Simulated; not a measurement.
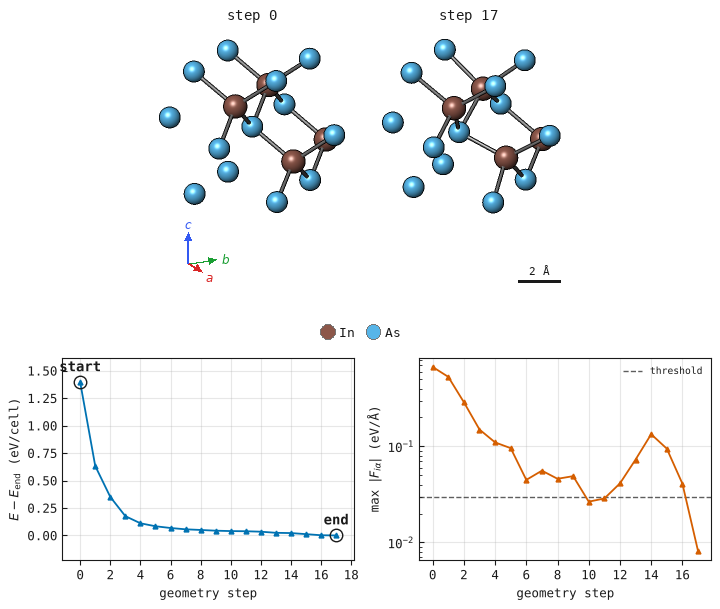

First and last geometry of a relaxation of a defect cell of composition In₃₁As₃₁, with the history of the run. Style: ball-and-stick. Shown: the atoms within 5.0 Å of the atom that moves most (axes of the cell of the calculation (origin shifted)), slightly off an axis.

All numbers below come from DFT, PBEsol, PAW, plane waves. Settings: plane-wave cutoff 420 eV; k-point mesh 1 × 1 × 1; mesh shifted by (0.25, 0.25, 0.25); collinear spin; atoms relaxed in a fixed cell; force threshold 0.03 eV/Å; at most 80 steps.

What do the curves and the structures tell?

Answer. It converged. Over 17 geometry steps the energy falls by 1.395 eV per cell of the calculation. The largest force component goes from 0.67 to 0.0082 eV/Å. The forces were under the threshold at step 10, but the run went on from there. The atom that moves furthest is an As atom (0.59 Å along [−1 −1 −1]). Largest moves by element: As 0.59 Å, In 0.57 Å. The lattice vectors keep their values. Among the contacts that change: As–In 2.582 → 2.682 Å, As–In 2.562 → 2.641 Å, As–In 2.605 → 2.673 Å, As–In 2.644 → 2.698 Å. Among the angles between lasting bonds that change: As–In–As 109.0° → 126.9°, As–In–As 109.2° → 125.5°, In–As–In 109.3° → 93.8°. The program noted that the starting moments weren't kept. The run may lie on a higher electronic state than the lowest, so the end point isn't shown to be the ground-state structure. The run took 33 s on 1 × NVIDIA GB200 with 8 threads of Arm Neoverse-V2, peak memory 2.4 GiB.
